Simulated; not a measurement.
# CH5ClFGaO: two geometries relaxed

Are the two ends of the reaction (exchange4) separate minima, and which lies lower? Each is relaxed from a guess. Meant to form: Ga1–F6, H5–O2; to break: Ga1–O2, H5–F6. The start is a guess near the saddle point, from which both ends are pulled out.

Program: an electronic-structure code. Level of theory: RKS PBE/def2-SVP. These are calculated values, not measurements.

**1. The system as given**

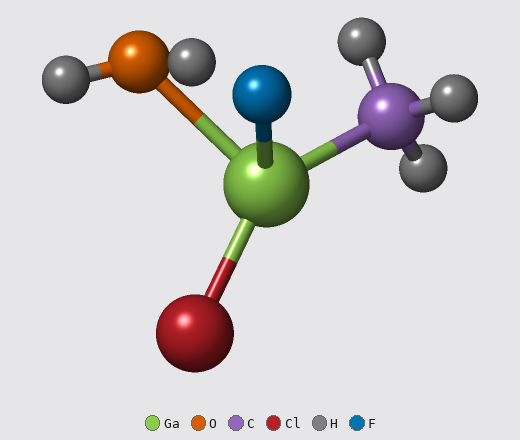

The starting structure, seen from a chosen angle (gallium green, oxygen orange, carbon purple, chlorine red, hydrogen grey, fluorine blue).

Coordinates:

```xyz
10

Ga   -0.7095    0.0722   -0.2688
O     1.0259    1.2475   -0.9238
C     0.0632   -1.5975    0.5630
Cl   -2.3847    0.7497   -1.3205
H     0.5826    1.6389    0.2028
F    -0.1712    1.5720    1.1411
H     0.9406    1.9601   -1.5570
H     1.1308   -1.5921    0.3474
H    -0.0834   -1.5453    1.6416
H    -0.3944   -2.5056    0.1741
```

**2. Pulling towards end A**

Springs on the bonds that form and break draw the guess towards this end; the thresholds are loose.

input.yaml reads:

```yaml
crystal:
  periodic: [false, false, false]
  atoms:
    - { symbol: Ga, position_ang: [-0.7095, 0.0722, -0.2688] }
    - { symbol: O, position_ang: [1.0259, 1.2475, -0.9238] }
    - { symbol: C, position_ang: [0.0632, -1.5975, 0.563] }
    - { symbol: Cl, position_ang: [-2.3847, 0.7497, -1.3205] }
    - { symbol: H, position_ang: [0.5826, 1.6389, 0.2028] }
    - { symbol: F, position_ang: [-0.1712, 1.572, 1.1411] }
    - { symbol: H, position_ang: [0.9406, 1.9601, -1.557] }
    - { symbol: H, position_ang: [1.1308, -1.5921, 0.3474] }
    - { symbol: H, position_ang: [-0.0834, -1.5453, 1.6416] }
    - { symbol: H, position_ang: [-0.3944, -2.5056, 0.1741] }
basis:
  gaussian: { orbitals: def2-SVP }
hamiltonian:
  xc: pbe
relax:
  f_tol: 0.15
  max_steps: 25
  restrain:
    - { distance: [0, 5], at: 3.09, k: 30.0 }
    - { distance: [4, 1], at: 2.27, k: 30.0 }
    - { distance: [0, 1], at: 1.88, k: 30.0 }
    - { distance: [4, 5], at: 0.88, k: 30.0 }
```

On the command line:

```bash
dft run input.yaml --threads 2 --pin off --max-ram 3072MiB --backend cpu --events-out ev --progress --plain --runs-dir out
```

Log, shortened:

```text
Warning: RAYON_NUM_THREADS=2 ignored (pool sized by the plan → 2); use --threads N
[...]
Functional definition: PBE
[...]
1289 factors; their error is unknown
[...]
mean field -70751.40640160 eV, -2600.0662282330 hartree, gradient 5.8e-5 eV, S^2 0.000000; 0 other end points of the search recorded, 0 dependent functions left out
[...]
reference -70751.40644110 eV, -2600.0662296846 hartree; 38, 38 occupied and 79, 79 virtual orbitals, 1289 factors
relax step   1: F+E_penalty+E_count = -70751.40640160 eV  Δ(F+E_penalty+E_count) = +0.000e0 eV  max|allowed force component| = 2.512e0 eV/Å  E_restraint = 31.90559190 eV  max|allowed force component, restraints' pulls added| = 3.323e1 eV/Å  Δτ_max = 0.0000 Å  (27 SCF iters, accepted)
[...]
relax step   3: F+E_penalty+E_count = -70750.94157583 eV  Δ(F+E_penalty+E_count) = +1.076e-1 eV  max|allowed force component| = 2.311e0 eV/Å  E_restraint = 4.32306275 eV  max|allowed force component, restraints' pulls added| = 9.937e0 eV/Å  Δτ_max = 0.1947 Å  (35 SCF iters, accepted)
[...]
relax step   5: F+E_penalty+E_count = -70751.07507036 eV  Δ(F+E_penalty+E_count) = -2.163e-1 eV  max|allowed force component| = 1.018e0 eV/Å  E_restraint = 0.08433335 eV  max|allowed force component, restraints' pulls added| = 1.221e0 eV/Å  Δτ_max = 0.2000 Å  (36 SCF iters, accepted)
[...]
  distance Ga 0 - F 5 = 3.0836 Å
  distance H 4 - O 1 = 2.2613 Å
  distance Ga 0 - O 1 = 1.8582 Å
  distance H 4 - F 5 = 0.9198 Å
1289 factors; their error is unknown
[...]
mean field -70751.26075882 eV, -2600.0608759596 hartree, gradient 1.2e-5 eV, S^2 0.000000; 1 other end points of the search recorded, 0 dependent functions left out
[...]
reference -70751.26079836 eV, -2600.0608774129 hartree; 38, 38 occupied and 79, 79 virtual orbitals, 1289 factors
Total energy: -70751.26079836 eV, -2600.0608774129 hartree
Atom 0 at    -0.411411    -0.066969    -0.629601 Å, force     0.533220     0.550536    -0.003458 eV/Å
Atom 1 at     0.919511     1.119449    -1.153003 Å, force    -0.590625    -0.227603     0.408854 eV/Å
Atom 2 at     0.036016    -1.612651     0.474528 Å, force     0.009037     0.038485     0.014987 eV/Å
Atom 3 at    -2.354492     0.427282    -1.473008 Å, force     0.037092     0.002946     0.011188 eV/Å
Atom 4 at     0.737681     2.082305     0.884997 Å, force     0.797416     0.007170    -1.258121 eV/Å
Atom 5 at     0.173493     1.977140     1.603766 Å, force    -0.815721    -0.288003     0.814936 eV/Å
Atom 6 at     0.536016     1.772489    -1.773149 Å, force     0.054052    -0.044259     0.037781 eV/Å
Atom 7 at     1.137318    -1.713255     0.521054 Å, force    -0.017359     0.000827     0.005319 eV/Å
Atom 8 at    -0.364739    -1.455519     1.495727 Å, force     0.010805    -0.009233    -0.027652 eV/Å
Atom 9 at    -0.409494    -2.530370     0.048588 Å, force    -0.017916    -0.030868    -0.003834 eV/Å
Dipole moment:     0.247131    -0.185988    -0.100128 e Å
```

Wall time 30 s (2 threads of Arm Neoverse V1, shared host); peak memory 0.18 GiB.

Step by step:

| step | energy from step 1 (eV) | largest force component (eV/Å) |
| --- | --- | --- |
| 1 | 0.0000 | 2.5122 |
| 2 | 0.3572 | 2.5686 |
| 3 | 0.4648 | 2.3112 |
| 4 | 0.5476 | 2.7931 |
| 5 | 0.3313 | 1.0179 |
| 6 | 0.3119 | 1.0347 |
| 7 | 0.2135 | 1.2022 |
| 8 | 0.1696 | 1.1033 |
| 9 | 0.1580 | 1.1800 |
| 10 | 0.1456 | 1.2581 |

Step 1 is the start. Energies and forces in the table leave out the springs, which the log lists apart; the run stops on the force with the springs' pull added.

After: Bond lengths: Ga1–O2 1.858 Å, Ga1–C3 1.952 Å, Ga1–Cl4 2.175 Å, H5–F6 0.920 Å, O2–H7 0.979 Å, C3–H8 1.107 Å, C3–H9 1.108 Å, C3–H10 1.105 Å. Angles: Ga1–O2–H7 108.9°, O2–Ga1–C3 120.1°, O2–Ga1–Cl4 112.7°, C3–Ga1–Cl4 127.2°, Ga1–C3–H8 108.9°, Ga1–C3–H9 109.0°, Ga1–C3–H10 110.3°, H8–C3–H9 109.5°, H8–C3–H10 110.0°, H9–C3–H10 109.1°.

Pairs that crossed the distance rule for bonds on the way: came closer H5–F6; moved apart Ga1–F6.

**3. End point A**

It starts where the restrained run ended.

input.yaml reads:

```yaml
crystal:
  periodic: [false, false, false]
  atoms:
    - { symbol: Ga, position_ang: [-0.411411, -0.066969, -0.629601] }
    - { symbol: O, position_ang: [0.919511, 1.119449, -1.153003] }
    - { symbol: C, position_ang: [0.036016, -1.612651, 0.474528] }
    - { symbol: Cl, position_ang: [-2.354492, 0.427282, -1.473008] }
    - { symbol: H, position_ang: [0.737681, 2.082305, 0.884997] }
    - { symbol: F, position_ang: [0.173493, 1.97714, 1.603766] }
    - { symbol: H, position_ang: [0.536016, 1.772489, -1.773149] }
    - { symbol: H, position_ang: [1.137318, -1.713255, 0.521054] }
    - { symbol: H, position_ang: [-0.364739, -1.455519, 1.495727] }
    - { symbol: H, position_ang: [-0.409494, -2.53037, 0.048588] }
basis:
  gaussian: { orbitals: def2-SVP }
hamiltonian:
  xc: pbe
relax:
  f_tol: 0.03
  max_steps: 50
```

On the command line:

```bash
dft run input.yaml --threads 2 --pin off --max-ram 3072MiB --backend cpu --events-out ev --progress --plain --runs-dir out
```

Log, shortened:

```text
Warning: RAYON_NUM_THREADS=2 ignored (pool sized by the plan → 2); use --threads N
[...]
[... 1 set-up line as earlier in the session ...]
[...]
1289 factors; their error is unknown
[...]
mean field -70751.26075711 eV, -2600.0608758969 hartree, gradient 7.1e-5 eV, S^2 0.000000; 0 other end points of the search recorded, 0 dependent functions left out
[...]
reference -70751.26079687 eV, -2600.0608773580 hartree; 38, 38 occupied and 79, 79 virtual orbitals, 1289 factors
relax step   1: F+E_penalty+E_count = -70751.26075711 eV  Δ(F+E_penalty+E_count) = +0.000e0 eV  max|allowed force component| = 1.258e0 eV/Å  Δτ_max = 0.0000 Å  (27 SCF iters, accepted)
[...]
relax step   5: F+E_penalty+E_count = -70751.73018738 eV  Δ(F+E_penalty+E_count) = -5.039e-2 eV  max|allowed force component| = 4.478e-1 eV/Å  Δτ_max = 0.1336 Å  (29 SCF iters, accepted)
[...]
relax step   9: F+E_penalty+E_count = -70751.84228995 eV  Δ(F+E_penalty+E_count) = +1.064e-1 eV  max|allowed force component| = 4.158e0 eV/Å  Δτ_max = 0.1993 Å  (35 SCF iters, rejected (line search))
[...]
relax step  13: F+E_penalty+E_count = -70752.09526159 eV  Δ(F+E_penalty+E_count) = +1.026e-1 eV  max|allowed force component| = 1.299e0 eV/Å  Δτ_max = 0.1676 Å  (35 SCF iters, rejected (line search))
[...]
relax step  15: F+E_penalty+E_count = -70752.24757035 eV  Δ(F+E_penalty+E_count) = -9.219e-4 eV  max|allowed force component| = 2.676e-1 eV/Å  Δτ_max = 0.0665 Å  (28 SCF iters, accepted)
[...]
relax step  16: F+E_penalty+E_count = -70752.25063059 eV  Δ(F+E_penalty+E_count) = -3.060e-3 eV  max|allowed force component| = 2.117e-1 eV/Å  Δτ_max = 0.0332 Å  (29 SCF iters, accepted)
[...]
1289 factors; their error is unknown
[...]
```

**4. The log goes on: end point A relaxed**

Output, continued, shortened:

```text
mean field -70752.25209759 eV, -2600.0973069875 hartree, gradient 1.5e-5 eV, S^2 0.000000; 0 other end points of the search recorded, 0 dependent functions left out
[...]
reference -70752.25213840 eV, -2600.0973084873 hartree; 38, 38 occupied and 79, 79 virtual orbitals, 1289 factors
relax step  17: F+E_penalty+E_count = -70752.25209759 eV  Δ(F+E_penalty+E_count) = -1.467e-3 eV  max|allowed force component| = 8.986e-2 eV/Å  Δτ_max = 0.0256 Å  (29 SCF iters, accepted)
[...]
relax step  19: F+E_penalty+E_count = -70752.25308405 eV  Δ(F+E_penalty+E_count) = -2.551e-4 eV  max|allowed force component| = 2.821e-2 eV/Å  Δτ_max = 0.0183 Å  (29 SCF iters, accepted)
[...]
relax step  21: F+E_penalty+E_count = -70752.25364813 eV  Δ(F+E_penalty+E_count) = -2.475e-4 eV  max|allowed force component| = 7.838e-2 eV/Å  Δτ_max = 0.0540 Å  (28 SCF iters, accepted)
[...]
Atom 0 at    -0.494119     0.215611     0.163761 Å, force    -0.003679     0.004262     0.003031 eV/Å
Atom 1 at     0.953761     1.285384    -1.000293 Å, force     0.010746     0.001215     0.022633 eV/Å
Atom 2 at     0.051374    -1.608667     0.602613 Å, force     0.004707     0.001216    -0.000619 eV/Å
Atom 3 at    -2.143185     0.752710    -1.191884 Å, force    -0.004038    -0.000246    -0.001210 eV/Å
Atom 4 at     0.989392     1.975026    -0.290663 Å, force    -0.002581    -0.003289    -0.015540 eV/Å
Atom 5 at    -0.191153     1.575705     1.322089 Å, force     0.003705    -0.008668    -0.005248 eV/Å
Atom 6 at     0.370546     1.679304    -1.686505 Å, force    -0.006243     0.003405    -0.003443 eV/Å
Atom 7 at     1.100118    -1.606955     0.956937 Å, force     0.000768    -0.000234     0.001787 eV/Å
Atom 8 at    -0.597745    -2.004017     1.407895 Å, force    -0.003293     0.001295     0.000759 eV/Å
Atom 9 at    -0.039090    -2.264200    -0.284052 Å, force    -0.000091     0.001043    -0.002151 eV/Å
Dipole moment:     0.456294    -0.070249    -0.236970 e Å
```

Run time: 74 s. Hardware: 2 threads of Arm Neoverse V1, shared host; peak memory 0.18 GiB.

Relaxation path:

| step | energy from step 1 (eV) | largest force component (eV/Å) |
| --- | --- | --- |
| 1 | 0.0000 | 1.2581 |
| 2 | -0.1930 | 0.9558 |
| 3 | -0.2939 | 1.4127 |
| 4 | -0.4190 | 0.6924 |
| 5 | -0.4694 | 0.4478 |
| 6 | -0.5023 | 0.3319 |
| 7 | -0.5390 | 0.5002 |
| 8 | -0.6879 | 0.7351 |
| 9x | -0.5815 | 4.1585 |
| 10 | -0.8211 | 0.7410 |
| 11 | -0.9061 | 0.3747 |
| 12 | -0.9371 | 0.8078 |
| 13x | -0.8345 | 1.2988 |
| 14 | -0.9859 | 0.0939 |
| 15 | -0.9868 | 0.2676 |
| 16 | -0.9899 | 0.2117 |
| 17 | -0.9913 | 0.0899 |
| 18 | -0.9921 | 0.0792 |
| 19 | -0.9923 | 0.0282 |
| 20 | -0.9926 | 0.0241 |
| 21 | -0.9929 | 0.0784 |
| 22 | -0.9932 | 0.0550 |
| 23 | -0.9937 | 0.0456 |
| 24 | -0.9940 | 0.0370 |
| 25 | -0.9941 | 0.0528 |
| 26 | -0.9943 | 0.0359 |
| 27 | -0.9945 | 0.0226 |

Step 1 is the start. 2 steps were tried and not accepted (marked x).

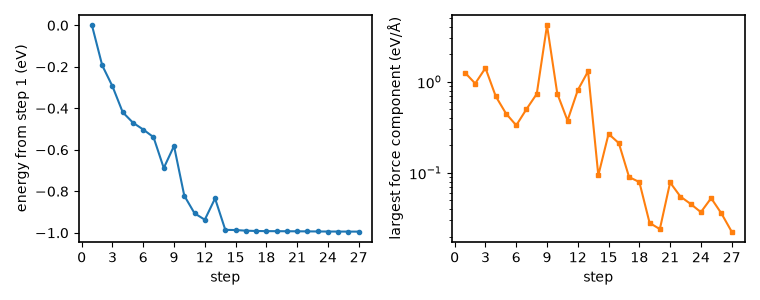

Energy and largest force along the relaxation.

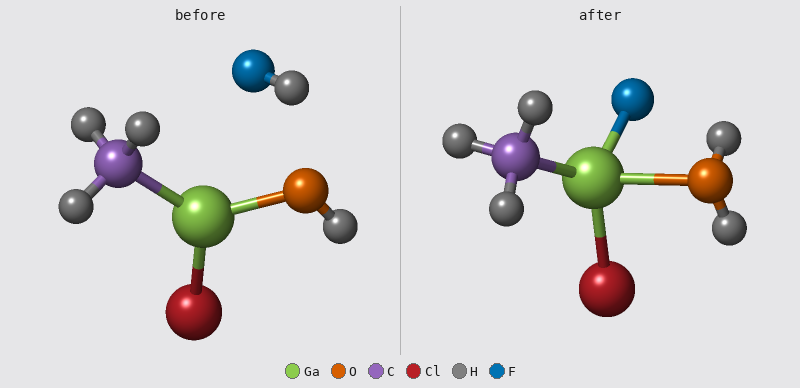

Before and after, at one scale.

After: Bond lengths: Ga1–O2 2.144 Å, Ga1–C3 1.954 Å, Ga1–Cl4 2.201 Å, O2–H5 0.990 Å, Ga1–F6 1.812 Å, O2–H7 0.983 Å, C3–H8 1.107 Å, C3–H9 1.107 Å, C3–H10 1.106 Å. Angles (14 of 15 angles, heavy atoms first): O2–Ga1–C3 113.5°, O2–Ga1–Cl4 92.9°, O2–Ga1–F6 81.9°, C3–Ga1–Cl4 125.1°, C3–Ga1–F6 120.7°, Cl4–Ga1–F6 109.6°, Ga1–O2–H5 89.0°, Ga1–O2–H7 100.3°, Ga1–C3–H8 109.6°, Ga1–C3–H9 109.5°, Ga1–C3–H10 110.5°, H5–O2–H7 104.0°, H8–C3–H9 108.9°, H8–C3–H10 109.6°.

Pairs that crossed the distance rule for bonds on the way: came closer Ga1–F6, O2–H5; moved apart H5–F6.

(Part 1 of 2 ends here.)
